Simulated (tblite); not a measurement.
Geometry relaxation of C4H14AlBO

C4H14AlBO, computed with GFN2-xTB geometry optimisation, gas phase (tblite 0.8.0).

It belongs to a series of runs on one base structure; here: H on C replaced by BMe2.

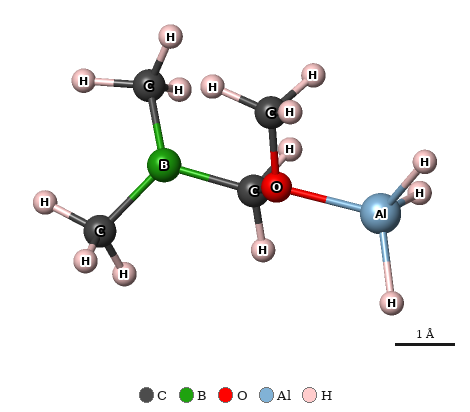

*The starting structure (ball-and-stick view, seen at a tilt). Sticks mark near contacts.*

Bond lengths as drawn: Al–H 1.57 to 1.61 Å, Al–O 1.84 Å, B–C 1.58 to 1.61 Å, C–H 1.09 to 1.14 Å and C–O 1.39 to 1.41 Å.

**Results in brief**

- outcome: converged
- total energy: −601.1950 eV
- hardware: 1 CPU thread, shared host
- wall time: 1.6 s
- peak memory: 0.18 GiB

**The input**
```
{"job": {"kind": "relax", "xc": "GFN2-xTB", "basis": "xTB"}, "charge": 0, "multiplicity": 1}
C     -1.775600     1.562100    -0.068000
B     -1.295900     0.086200     0.215100
C     -2.469300    -0.992800     0.367600
C      0.090300    -0.368500    -0.460400
O      1.102200    -0.546200     0.498300
C      1.386300     0.614500     1.205900
Al     2.643700    -0.988100    -0.407300
H     -1.817700     1.679700    -1.181000
H     -1.095500     2.285700     0.387800
H     -2.830400     1.667100     0.350700
H     -2.257400    -1.673200     1.216300
H     -2.507800    -1.586300    -0.552200
H     -3.431100    -0.446900     0.593000
H     -0.053500    -1.290800    -1.053300
H      0.410100     0.441300    -1.142600
H      2.206600     0.427300     1.963000
H      0.501700     1.063600     1.690200
H      1.804100     1.346700     0.489400
H      2.885500    -2.573000    -0.401900
H      2.572200    -0.381600    -1.858100
H      3.922700    -0.309900     0.301800
```

The first line tells a small driver script what to run in tblite; the rest is the geometry in Å.

Launched with:
```bash
OMP_NUM_THREADS=1 python <driver script> task.json out
```

**The program's output**
```
step      E/eV     max force
  0    -599.70216    2.772
  1    -600.05312    2.079
  2    -600.32325    0.937
  3    -600.39839    0.570
  4    -600.45973    0.447
  5    -600.49239    0.433
  6    -600.52247    0.390
  7    -600.54425    0.338
  8    -600.55870    0.299
  9    -600.56923    0.226
 10    -600.58060    0.347
 11    -600.59309    0.398
 12    -600.60589    0.303
 13    -600.61725    0.236
 14    -600.62720    0.196
 15    -600.63711    0.302
 16    -600.64753    0.310
 17    -600.65887    0.283
 18    -600.67162    0.275
 19    -600.68498    0.349
 20    -600.69781    0.405
 21    -600.70854    0.269
 22    -600.71635    0.182
 23    -600.72360    0.192
 24    -600.73312    0.318
 25    -600.74556    0.372
 26    -600.76133    0.394
 27    -600.78066    0.435
 28    -600.80114    0.371
 29    -600.81746    0.341
 30    -600.82828    0.268
 31    -600.83469    0.373
 32    -600.84327    0.236
 33    -600.85148    0.219
 34    -600.85736    0.217
 35    -600.86205    0.227
 36    -600.86664    0.205
 37    -600.87230    0.175
 38    -600.87654    0.153
 39    -600.87927    0.109
 40    -600.88132    0.129
 41    -600.88418    0.155
 42    -600.88860    0.242
 43    -600.89438    0.257
 44    -600.90050    0.189
 45    -600.90609    0.209
 46    -600.91105    0.197
 47    -600.91577    0.162
 48    -600.91976    0.122
 49    -600.92254    0.102
 50    -600.92458    0.098
 51    -600.92655    0.129
 52    -600.92897    0.139
 53    -600.93238    0.153
 54    -600.93574    0.138
 55    -600.93903    0.136
 56    -600.94364    0.147
 57    -600.94830    0.157
 58    -600.95265    0.147
 59    -600.95651    0.136
 60    -600.96037    0.143
 61    -600.96433    0.166
 62    -600.96775    0.145
 63    -600.97063    0.144
 64    -600.97294    0.129
 65    -600.97531    0.104
 66    -600.97856    0.160
 67    -600.98313    0.196
 68    -600.98891    0.200
 69    -600.99693    0.190
 70    -601.00634    0.201
 71    -601.01543    0.175
 72    -601.02267    0.244
 73    -601.02393    0.361
 74    -601.03543    0.209
 75    -601.04331    0.198
 76    -601.05395    0.292
 77    -601.05871    0.225
 78    -601.06409    0.136
 79    -601.07016    0.149
 80    -601.07745    0.139
 81    -601.08035    0.243
 82    -601.08368    0.107
 83    -601.08565    0.087
 84    -601.08726    0.083
 85    -601.08848    0.091
 86    -601.08964    0.107
 87    -601.09105    0.106
 88    -601.09306    0.078
 89    -601.09435    0.071
 90    -601.09591    0.066
 91    -601.09697    0.059
 92    -601.09784    0.057
 93    -601.09856    0.051
 94    -601.09919    0.051
 95    -601.09965    0.056
 96    -601.10001    0.043
 97    -601.10032    0.043
 98    -601.10063    0.042
 99    -601.10089    0.062
100    -601.10115    0.061
101    -601.10139    0.041
102    -601.10162    0.035
103    -601.10183    0.033
104    -601.10207    0.047
105    -601.10240    0.053
106    -601.10285    0.046
107    -601.10330    0.048
108    -601.10365    0.040
109    -601.10393    0.043
110    -601.10429    0.055
111    -601.10477    0.055
112    -601.10531    0.042
113    -601.10573    0.041
114    -601.10603    0.035
115    -601.10631    0.043
116    -601.10670    0.049
117    -601.10720    0.056
118    -601.10775    0.065
119    -601.10830    0.054
120    -601.10894    0.052
121    -601.10980    0.072
122    -601.11104    0.091
123    -601.11273    0.100
124    -601.11485    0.119
125    -601.11738    0.141
126    -601.12020    0.136
127    -601.12142    0.188
128    -601.12472    0.148
129    -601.12700    0.106
130    -601.13067    0.118
131    -601.13229    0.100
132    -601.13547    0.083
133    -601.13690    0.140
134    -601.13795    0.127
135    -601.14006    0.096
136    -601.14258    0.075
137    -601.14513    0.088
138    -601.14706    0.100
139    -601.14952    0.122
140    -601.15283    0.125
141    -601.15612    0.138
142    -601.15864    0.176
143    -601.16122    0.120
144    -601.16471    0.153
145    -601.16610    0.189
146    -601.16814    0.216
147    -601.17054    0.151
148    -601.17233    0.068
149    -601.17339    0.072
150    -601.17402    0.060
151    -601.17481    0.061
152    -601.17593    0.082
153    -601.17725    0.091
154    -601.17835    0.109
155    -601.17947    0.099
156    -601.18094    0.088
157    -601.18231    0.080
158    -601.18330    0.058
159    -601.18395    0.056
160    -601.18442    0.062
161    -601.18477    0.047
162    -601.18510    0.037
163    -601.18537    0.032
164    -601.18565    0.036
165    -601.18591    0.032
166    -601.18616    0.034
167    -601.18638    0.031
168    -601.18658    0.032
169    -601.18674    0.034
170    -601.18687    0.033
171    -601.18700    0.029
172    -601.18712    0.025
173    -601.18725    0.026
174    -601.18735    0.025
175    -601.18745    0.022
176    -601.18755    0.028
177    -601.18765    0.034
178    -601.18776    0.037
179    -601.18790    0.035
180    -601.18807    0.031
181    -601.18829    0.034
182    -601.18857    0.042
183    -601.18895    0.045
184    -601.18940    0.060
185    -601.18987    0.053
186    -601.19024    0.045
187    -601.19060    0.038
188    -601.19086    0.029
189    -601.19131    0.039
190    -601.19172    0.038
191    -601.19219    0.040
192    -601.19258    0.039
193    -601.19260    0.098
194    -601.19310    0.046
195    -601.19332    0.044
196    -601.19359    0.038
197    -601.19391    0.041
198    -601.19424    0.052
199    -601.19457    0.039
200    -601.19475    0.016
201    -601.19482    0.019
202    -601.19488    0.016
203    -601.19491    0.013
204    -601.19496    0.009
```

**Trajectory as extended XYZ (Å, eV, eV/Å), 5 of the 205 frames kept, from step=0 to step=204**
```
21
Properties=species:S:1:pos:R:3:forces:R:3 step=0 energy=-599.70216
C    -1.7756    1.5621   -0.0680   -0.9720  -0.3360   0.5850
B    -1.2959    0.0862    0.2151   -1.2730  -0.5390  -1.5880
C    -2.4693   -0.9928    0.3676    0.1920   0.7810   1.1460
C     0.0903   -0.3685   -0.4604   -1.0730   0.6780  -0.2130
O     1.1022   -0.5462    0.4983    0.5540  -1.0900   0.7140
C     1.3863    0.6145    1.2059    0.8800   1.1850   0.7100
Al    2.6437   -0.9881   -0.4073    2.4310  -1.0310  -0.8440
H    -1.8177    1.6797   -1.1810    0.0700   0.1740   1.0790
H    -1.0955    2.2857    0.3878   -0.4200   0.2660  -0.4390
H    -2.8304    1.6671    0.3507    1.3920   0.4600  -0.6550
H    -2.2574   -1.6732    1.2163   -0.3050   0.1410  -0.5720
H    -2.5078   -1.5863   -0.5522   -0.3010   0.1560   0.4310
H    -3.4311   -0.4469    0.5930    0.8230  -1.0520  -0.4340
H    -0.0535   -1.2908   -1.0533    0.4520   0.1820   0.3030
H     0.4101    0.4413   -1.1426    0.0320  -0.2620  -0.2220
H     2.2066    0.4273    1.9630   -0.9210  -0.0630  -0.6990
H     0.5017    1.0636    1.6902    0.1810  -0.3770  -0.0310
H     1.8041    1.3467    0.4894   -0.0690   0.1720   0.2630
H     2.8855   -2.5730   -0.4019   -0.6480   0.2560   0.1890
H     2.5722   -0.3816   -1.8581   -0.5080   0.1750  -0.0060
H     3.9227   -0.3099    0.3018   -0.5190   0.1240   0.2830
21
Properties=species:S:1:pos:R:3:forces:R:3 step=51 energy=-600.92655
C    -1.7797    1.6273   -0.0349    0.0310  -0.0200  -0.0220
B    -1.2790    0.1325   -0.0645   -0.0430   0.0790   0.0530
C    -2.1846   -1.0576    0.4054    0.0510   0.0020  -0.0210
C     0.1664   -0.1795   -0.7114   -0.0350   0.0230   0.0170
O     1.2852   -0.1545    0.1983    0.0500  -0.0620  -0.0540
C     1.2165    0.8130    1.2203    0.0080  -0.0920  -0.0370
Al    2.6738   -1.2777   -0.4218   -0.0100   0.0420  -0.0010
H    -2.1059    1.8752   -1.0477   -0.0460  -0.0130   0.0240
H    -1.0036    2.3549    0.1989   -0.0390  -0.0260  -0.0170
H    -2.6256    1.8177    0.6242    0.0560  -0.0670  -0.0520
H    -1.6697   -1.6723    1.1433    0.0200  -0.0090   0.0120
H    -2.3746   -1.7314   -0.4311   -0.0260   0.0160   0.0200
H    -3.1439   -0.7626    0.8253    0.0410  -0.0240  -0.0270
H     0.2157   -1.1827   -1.1493    0.0060  -0.0350  -0.0170
H     0.3825    0.5241   -1.5238    0.0040   0.0910  -0.0110
H     2.1623    0.7627    1.7592   -0.0060  -0.0280  -0.0250
H     0.3849    0.5969    1.8965    0.0010  -0.0180   0.0460
H     1.0838    1.8106    0.8017    0.0820   0.0960  -0.0260
H     1.9988   -2.6967   -0.3113   -0.0830   0.0180   0.0400
H     2.8589   -0.7239   -1.8960   -0.0350   0.0140   0.0710
H     3.7290   -0.8589    0.6728   -0.0250   0.0130   0.0270
21
Properties=species:S:1:pos:R:3:forces:R:3 step=102 energy=-601.10162
C    -2.1043    1.5434   -0.1467    0.0040  -0.0120   0.0200
B    -1.2103    0.2507   -0.1634    0.0000  -0.0040   0.0110
C    -1.7010   -1.1146    0.4204   -0.0090   0.0020   0.0190
C     0.2563    0.2827   -0.8173    0.0020  -0.0190  -0.0080
O     1.2863   -0.0449    0.1268    0.0090   0.0040   0.0010
C     1.3896    0.8875    1.1764   -0.0020  -0.0030   0.0010
Al    2.2647   -1.5966   -0.2200   -0.0100   0.0070  -0.0140
H    -2.8354    1.4777   -0.9528    0.0030   0.0160  -0.0200
H    -1.5555    2.4715   -0.2920   -0.0130  -0.0170  -0.0280
H    -2.6866    1.6349    0.7683   -0.0070   0.0050  -0.0100
H    -0.8890   -1.6868    0.8694   -0.0010  -0.0050  -0.0060
H    -2.0574   -1.7305   -0.4080    0.0100   0.0100   0.0080
H    -2.5186   -1.0486    1.1337    0.0010   0.0100   0.0060
H     0.3403   -0.5005   -1.5820    0.0170   0.0000  -0.0080
H     0.5251    1.2337   -1.2948   -0.0050   0.0110   0.0080
H     2.1818    0.5277    1.8303    0.0220   0.0000   0.0220
H     0.4477    0.9561    1.7269   -0.0070  -0.0160   0.0260
H     1.6528    1.8759    0.7887    0.0040   0.0100  -0.0070
H     1.1519   -2.7110   -0.1584   -0.0080  -0.0080  -0.0100
H     2.8052   -1.2404   -1.6608    0.0000   0.0020  -0.0030
H     3.2477   -1.4507    1.0097   -0.0090   0.0080  -0.0070
21
Properties=species:S:1:pos:R:3:forces:R:3 step=153 energy=-601.17725
C    -2.3312    1.1765   -0.7849    0.0140   0.0300  -0.0220
B    -1.1824    0.3341   -0.1166    0.0060  -0.0300  -0.0010
C    -1.5415   -0.8233    0.8776    0.0140  -0.0180  -0.0190
C     0.3209    0.6068   -0.5401    0.0140   0.0170   0.0070
O     1.3520   -0.0107    0.2429   -0.0310   0.0160  -0.0480
C     1.5974    0.5966    1.4895   -0.0370  -0.0230  -0.0130
Al    2.0928   -1.5107   -0.5840    0.0150   0.0040  -0.0170
H    -2.8038    0.5796   -1.5646    0.0250  -0.0070  -0.0220
H    -2.0050    2.1027   -1.2505    0.0280  -0.0020  -0.0120
H    -3.1274    1.4156   -0.0850   -0.0290   0.0200   0.0340
H    -0.6837   -1.4067    1.2060    0.0000   0.0070   0.0340
H    -2.2344   -1.5159    0.4019   -0.0300  -0.0010   0.0120
H    -2.0641   -0.4436    1.7537    0.0040  -0.0440   0.0800
H     0.4303    0.1316   -1.5273    0.0250   0.0010  -0.0160
H     0.5740    1.6654   -0.6848    0.0210  -0.0170   0.0310
H     2.4265    0.0488    1.9366   -0.0080   0.0010  -0.0070
H     0.7227    0.5340    2.1417   -0.0430   0.0090  -0.0300
H     1.8774    1.6460    1.3601    0.0110   0.0090  -0.0210
H     0.8216   -2.4115   -0.8468    0.0010   0.0270   0.0200
H     2.6877   -0.8160   -1.8794   -0.0010  -0.0010   0.0370
H     3.0615   -1.8824    0.6081    0.0000   0.0010  -0.0260
21
Properties=species:S:1:pos:R:3:forces:R:3 step=204 energy=-601.19496
C    -2.3246    1.1001   -0.8679    0.0030   0.0040   0.0020
B    -1.1897    0.3154   -0.1131    0.0030   0.0060  -0.0050
C    -1.5325   -0.7890    0.9493    0.0030   0.0030  -0.0080
C     0.3132    0.6283   -0.5174    0.0030  -0.0040  -0.0030
O     1.3441   -0.0087    0.2458   -0.0030  -0.0060   0.0050
C     1.5650    0.5599    1.5133   -0.0050   0.0030   0.0010
Al    2.0956   -1.4680   -0.6338    0.0040   0.0010  -0.0010
H    -2.6902    0.4739   -1.6823   -0.0010   0.0030   0.0010
H    -1.9984    2.0355   -1.3155   -0.0030   0.0000  -0.0060
H    -3.1898    1.3050   -0.2418   -0.0050  -0.0010   0.0040
H    -0.7394   -1.5291    1.0502    0.0070  -0.0040   0.0020
H    -2.4568   -1.3126    0.7147   -0.0010   0.0020   0.0050
H    -1.6841   -0.3462    1.9351   -0.0020   0.0000   0.0020
H     0.4508    0.2182   -1.5297    0.0000  -0.0050  -0.0030
H     0.5478    1.6983   -0.5925   -0.0040  -0.0010   0.0030
H     2.3456   -0.0349    1.9859   -0.0030   0.0010  -0.0010
H     0.6566    0.5316    2.1192   -0.0010  -0.0050   0.0030
H     1.9018    1.5969    1.4154    0.0050  -0.0030  -0.0010
H     0.8138   -2.3413   -0.9331   -0.0020   0.0020  -0.0050
H     2.7049   -0.7138   -1.8847   -0.0010  -0.0020  -0.0020
H     3.0575   -1.9028    0.5374    0.0050   0.0050   0.0060
```

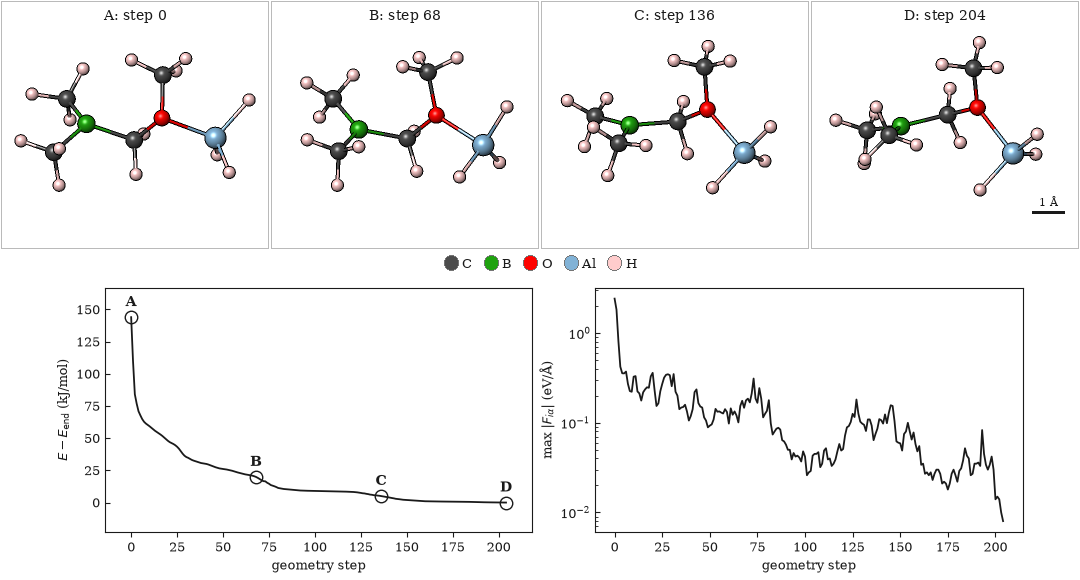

*Frames of the relaxation (ball-and-stick view, seen at a tilt) above the curves, on which the letters mark them (steps are counted from 0).*

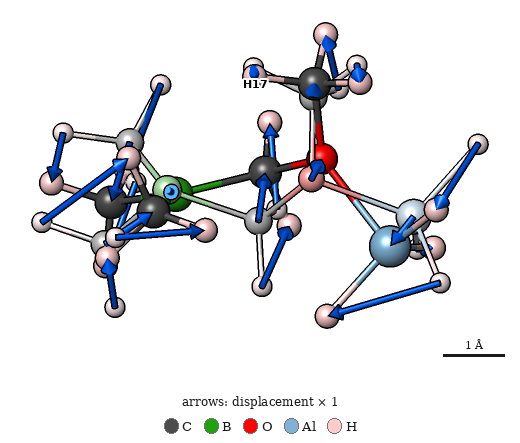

*Start (faint) and end (solid) with the displacements as blue arrows, at true length (ball-and-stick view, seen at a tilt). The two geometries are laid on each other by the best rigid fit.*

After 204 geometry steps the energy has fallen by 144.0 kJ/mol. Largest force component: 2.4 eV/Å at the start, 0.008 eV/Å at the end. The atom that moves furthest after the best rigid fit is H19 (2.08 Å). By element the largest moves are H 2.08 Å, C 1.10 Å, Al 0.64 Å, O 0.61 Å, B 0.47 Å. Among the contacts that change: C1–H10 1.140 → 1.087 Å, C3–H13 1.129 → 1.091 Å, Al7–H21 1.612 → 1.577 Å, B2–C3 1.601 → 1.570 Å. Among the angles that change: C6–O5–Al7 106.3° → 132.8°, O5–Al7–H21 110.3° → 96.4°, H20–Al7–H21 106.2° → 118.9°. (Atoms are counted from 1 in the order of the input.)

Hardware: one thread of Arm Neoverse V1. The machine was shared with other jobs.
